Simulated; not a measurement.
C2F3Si (charge −1): geometry relaxation

- system: C2F3Si, charge −1
- method: wB97X-V/def2-SVP, RKS

The geometry comes from this level: PBE0-D4/def2-TZVP. Figures and captions count atoms from 1; the log counts them from 0 in places.

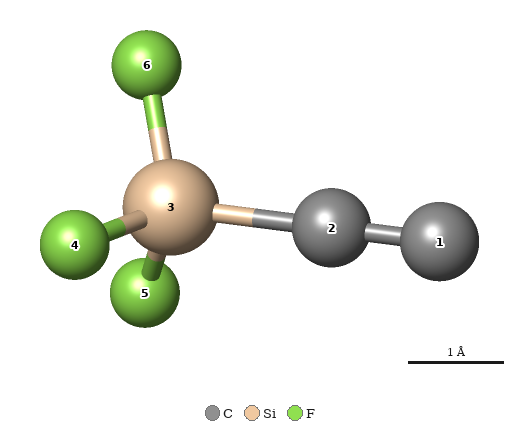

The structure as given in the input (ball-and-stick view, seen at a tilt; atoms are numbered from 1 in the order of the input). Bond lengths as drawn: C–C 1.21 Å, C–Si 1.80 Å and F–Si 1.57 Å.

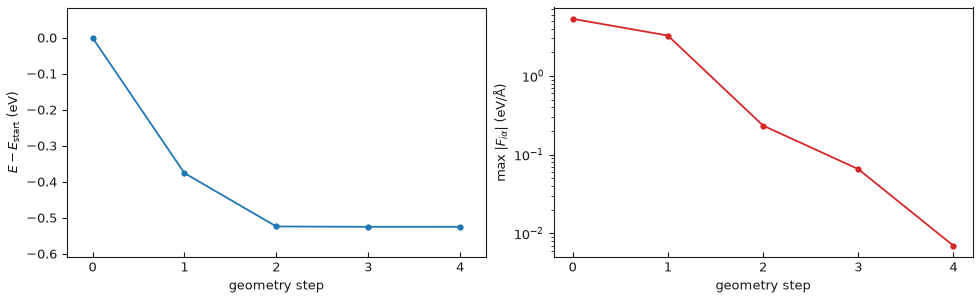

Progress of the relaxation, step by step (the first geometry is step 0 here and step 1 in the log).

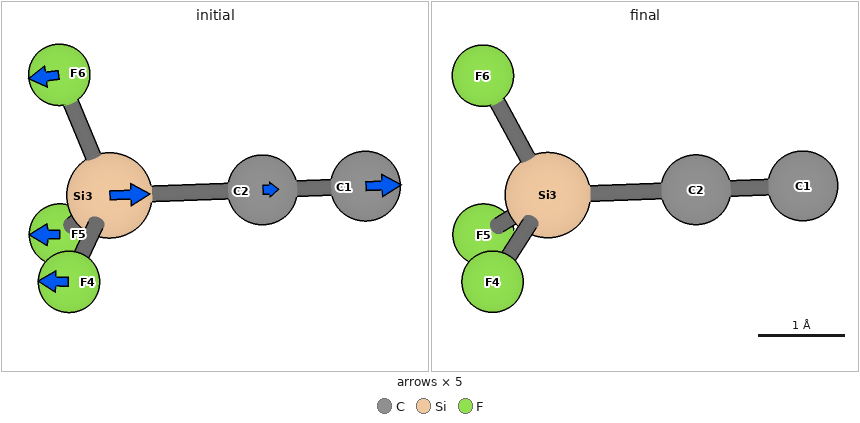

Before (left) and after (right) the relaxation, at one scale (ball-and-stick view, seen at a tilt). The blue arrows give the displacements, magnified 5 times. Over 4 geometry steps the energy falls by 0.525 eV. The largest force component goes from 5.3 to 0.007 eV/Å. The atom that moves furthest after the best rigid fit is Si3 (0.098 Å). Largest moves by element: Si 0.098 Å, C 0.087 Å, F 0.076 Å. Distances before and after: Si3–F4 1.568 → 1.630 Å, C2–Si3 1.796 → 1.738 Å, C1–C2 1.209 → 1.256 Å. Among the angles that change: F4–Si3–F5 108.5° → 101.9°, C2–Si3–F4 110.5° → 116.3°. (Atoms are counted from 1 in the order of the input.)

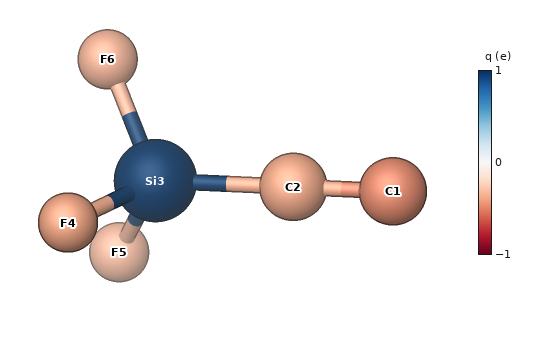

Mulliken charges, as the colour of each atom (ball-and-stick view, seen at a tilt; atoms are numbered from 1 in the order of the input). By element: C −0.47 to −0.39, Si +0.99 and F −0.38 e.

The input and output of the run follow.

**Input**
```yaml
crystal:
  periodic: [false, false, false]
  atoms:
    - {symbol: C, position_ang: [-0.330200, -2.361200, 0.703200]}
    - {symbol: C, position_ang: [-0.165800, -1.214800, 0.356500]}
    - {symbol: Si, position_ang: [0.078600, 0.488400, -0.158600]}
    - {symbol: F, position_ang: [-1.011900, 0.906200, -1.204900]}
    - {symbol: F, position_ang: [1.491100, 0.664500, -0.816000]}
    - {symbol: F, position_ang: [-0.019800, 1.452900, 1.073600]}
basis:
  gaussian: {orbitals: def2-SVP}
total_charge: -1
hamiltonian: {xc: {name: wB97X-V}}
relax: {}
```

Launch command:
```bash
dft run input.yaml --threads 1 --pin off --max-ram 3480MiB --events-out events.jsonl --progress --plain --runs-dir runs
```

**The program's output**
```
The last accepted step is kept in runs//last_step.txt (removed where the run ends without a failure and the disk answers)
Functional definition: wB97X-V
  name "wB97X-V"
  parameter omega = 0.3/bohr
  parameter cx = 0.167
  parameter cx1 = 0.603
  parameter cx2 = 1.194
  parameter css0 = 0.556
  parameter css1 = -0.257
  parameter cos0 = 1.219
  parameter cos1 = -1.850
  parameter b = 6.0
  parameter c = 0.01
  exchange = spin_sum(e_x_unif_sr(omega)*poly(b97_u_x, 1 - cx, cx1, cx2)) + cx*exact_x_sr(omega) + exact_x_lr(omega)
  correlation = spin_sum(e_c_pw_same_spin*poly(b97_u_same, css0, css1))
      + integral(e_c_pw_opposite_spin*poly(b97_u_opposite, cos0, cos1)) + vv10(b, c)
904 factors; integrals over basis functions are off by at most 3.4e-4 eV
269 factors; integrals over basis functions are off by at most 3.9e-7 eV
mean field evaluation 1: about -18085.3400 eV, gradient 4.2e1 eV
mean field evaluation 2: about -18086.7092 eV, gradient 3.8e1 eV
mean field evaluation 4: about -18090.3585 eV, gradient 2.4e0 eV
mean field evaluation 8: about -18090.3848 eV, gradient 7.2e-2 eV
mean field evaluation 16: about -18090.3848 eV, gradient 7.8e-6 eV
mean field -18090.38479402 eV, -664.8093790771 hartree, gradient 7.8e-6 eV, S^2 0.000000; 0 other end points of the search recorded, 0 dependent functions left out
the calculation of the forces begins
reference -18090.38479270 eV, -664.8093790284 hartree; 27, 27 occupied and 61, 61 virtual orbitals, 904 factors
relax step   1: F+E_penalty+E_count = -18090.38479402 eV  Δ(F+E_penalty+E_count) = +0.000e0 eV  max|allowed force component| = 5.320e0 eV/Å  Δτ_max = 0.0000 Å  (29 SCF iters, accepted)
these checks for a lower state are left out or cut short: starts, cluster_reference, orbital_swaps, neighbouring_geometries, increment
904 factors; integrals over basis functions are off by at most 3.6e-4 eV
269 factors; integrals over basis functions are off by at most 4.1e-7 eV
mean field -18090.76052672 eV, -664.8231869991 hartree, gradient 9.6e-6 eV, S^2 0.000000; 0 other end points of the search recorded, 0 dependent functions left out
the calculation of the forces begins
reference -18090.76052541 eV, -664.8231869507 hartree; 27, 27 occupied and 61, 61 virtual orbitals, 904 factors
relax step   2: F+E_penalty+E_count = -18090.76052672 eV  Δ(F+E_penalty+E_count) = -3.757e-1 eV  max|allowed force component| = 3.267e0 eV/Å  Δτ_max = 0.0572 Å  (32 SCF iters, accepted)
these checks for a lower state are left out or cut short: starts, cluster_reference, orbital_swaps, neighbouring_geometries, increment
904 factors; integrals over basis functions are off by at most 3.7e-4 eV
269 factors; integrals over basis functions are off by at most 4.1e-7 eV
mean field -18090.90882210 eV, -664.8286367539 hartree, gradient 1.5e-5 eV, S^2 0.000000; 0 other end points of the search recorded, 0 dependent functions left out
the calculation of the forces begins
reference -18090.90882081 eV, -664.8286367062 hartree; 27, 27 occupied and 61, 61 virtual orbitals, 904 factors
relax step   3: F+E_penalty+E_count = -18090.90882210 eV  Δ(F+E_penalty+E_count) = -1.483e-1 eV  max|allowed force component| = 2.346e-1 eV/Å  Δτ_max = 0.0596 Å  (32 SCF iters, accepted)
these checks for a lower state are left out or cut short: starts, cluster_reference, orbital_swaps, neighbouring_geometries, increment
904 factors; integrals over basis functions are off by at most 3.7e-4 eV
269 factors; integrals over basis functions are off by at most 4.1e-7 eV
mean field evaluation 32: about -18090.8982 eV, gradient 5.3e-1 eV
mean field -18090.90981099 eV, -664.8286730949 hartree, gradient 1.3e-5 eV, S^2 0.000000; 0 other end points of the search recorded, 0 dependent functions left out
the calculation of the forces begins
reference -18090.90980969 eV, -664.8286730471 hartree; 27, 27 occupied and 61, 61 virtual orbitals, 904 factors
relax step   4: F+E_penalty+E_count = -18090.90981099 eV  Δ(F+E_penalty+E_count) = -9.889e-4 eV  max|allowed force component| = 6.567e-2 eV/Å  Δτ_max = 0.0051 Å  (34 SCF iters, accepted)
these checks for a lower state are left out or cut short: starts, cluster_reference, orbital_swaps, neighbouring_geometries, increment
904 factors; integrals over basis functions are off by at most 3.7e-4 eV
269 factors; integrals over basis functions are off by at most 4.1e-7 eV
mean field -18090.90984309 eV, -664.8286742744 hartree, gradient 6.2e-5 eV, S^2 0.000000; 0 other end points of the search recorded, 0 dependent functions left out
the calculation of the forces begins
reference -18090.90984179 eV, -664.8286742267 hartree; 27, 27 occupied and 61, 61 virtual orbitals, 904 factors
relax step   5: F+E_penalty+E_count = -18090.90984309 eV  Δ(F+E_penalty+E_count) = -3.210e-5 eV  max|allowed force component| = 6.975e-3 eV/Å  Δτ_max = 0.0008 Å  (23 SCF iters, accepted)
904 factors; integrals over basis functions are off by at most 3.7e-4 eV
269 factors; integrals over basis functions are off by at most 4.1e-7 eV
mean field -18090.90984309 eV, -664.8286742744 hartree, gradient 6.2e-5 eV, S^2 0.000000; 1 other end points of the search recorded, 0 dependent functions left out
the calculation of the forces begins
reference -18090.90984179 eV, -664.8286742267 hartree; 27, 27 occupied and 61, 61 virtual orbitals, 904 factors
Total energy: -18090.90984179 eV, -664.8286742267 hartree
Atom 0 at    -0.342052    -2.443717     0.728200 Å, force    -0.001004    -0.006975     0.002123 eV/Å
Atom 1 at    -0.171288    -1.252909     0.368002 Å, force     0.000470     0.003330    -0.001055 eV/Å
Atom 2 at     0.065219     0.395217    -0.130471 Å, force     0.000722     0.005119    -0.001539 eV/Å
Atom 3 at    -0.996225     0.977924    -1.222286 Å, force    -0.000195    -0.000532     0.000075 eV/Å
Atom 4 at     1.495086     0.737430    -0.835203 Å, force     0.000068    -0.000512     0.000126 eV/Å
Atom 5 at    -0.008741     1.522055     1.045558 Å, force    -0.000061    -0.000431     0.000272 eV/Å
Dipole moment:     0.192940     1.344914    -0.406792 e Å
```

**Trajectory as extended XYZ (Å, eV, eV/Å), 5 frames, from step=1 to step=5**
```
6
Properties=species:S:1:pos:R:3:forces:R:3 step=1 energy=-18090.38479
C    -0.3302   -2.3612    0.7032   -0.6253  -4.3611   1.3190
C    -0.1658   -1.2148    0.3565    0.7582   5.2874  -1.5989
Si    0.0786    0.4884   -0.1586   -0.7650  -5.3200   1.6063
F    -1.0119    0.9062   -1.2049   -1.2414   1.3372  -1.5503
F     1.4911    0.6645   -0.8160    1.8788   1.0365  -1.0665
F    -0.0198    1.4529    1.0736   -0.0054   2.0200   1.2905
6
Properties=species:S:1:pos:R:3:forces:R:3 step=2 energy=-18090.76053
C    -0.3380   -2.4154    0.7196   -0.0127  -0.0887   0.0269
C    -0.1674   -1.2262    0.3600    0.1030   0.7189  -0.2175
Si    0.0739    0.4554   -0.1486   -0.4699  -3.2675   0.9865
F    -1.0066    0.9392   -1.2144   -0.6438   0.8113  -0.8531
F     1.4952    0.6976   -0.8257    1.0114   0.6521  -0.5966
F    -0.0150    1.4855    1.0630    0.0119   1.1740   0.6539
6
Properties=species:S:1:pos:R:3:forces:R:3 step=3 energy=-18090.90882
C    -0.3420   -2.4434    0.7281    0.0336   0.2346  -0.0710
C    -0.1708   -1.2498    0.3671   -0.0336  -0.2342   0.0707
Si    0.0657    0.3988   -0.1316   -0.0055  -0.0396   0.0120
F    -1.0002    0.9753   -1.2244    0.0640   0.0184   0.0435
F     1.4990    0.7340   -0.8361   -0.0697   0.0314   0.0230
F    -0.0096    1.5211    1.0507    0.0112  -0.0107  -0.0782
6
Properties=species:S:1:pos:R:3:forces:R:3 step=4 energy=-18090.90981
C    -0.3422   -2.4445    0.7284    0.0094   0.0653  -0.0197
C    -0.1713   -1.2528    0.3680   -0.0094  -0.0657   0.0198
Si    0.0652    0.3953   -0.1305    0.0018   0.0130  -0.0039
F    -0.9964    0.9781   -1.2225    0.0076  -0.0036   0.0076
F     1.4954    0.7375   -0.8354   -0.0101  -0.0018   0.0049
F    -0.0088    1.5223    1.0458    0.0007  -0.0074  -0.0086
6
Properties=species:S:1:pos:R:3:forces:R:3 step=5 energy=-18090.90984
C    -0.3421   -2.4437    0.7282   -0.0010  -0.0070   0.0021
C    -0.1713   -1.2529    0.3680    0.0005   0.0033  -0.0011
Si    0.0652    0.3952   -0.1305    0.0007   0.0051  -0.0015
F    -0.9962    0.9779   -1.2223   -0.0002  -0.0005   0.0001
F     1.4951    0.7374   -0.8352    0.0001  -0.0005   0.0001
F    -0.0087    1.5221    1.0456   -0.0001  -0.0004   0.0003
```

**Summary**

```tsv
quantity	value
outcome	converged
total energy	−664.828674 hartree
basis functions	88
largest force	0.007 eV/Å
SCF solution under orbital rotations	stable
hardware	1 thread of Arm Neoverse V1, 24 GiB of memory available, shared host
wall time	56 s
peak memory	0.24 GiB
```
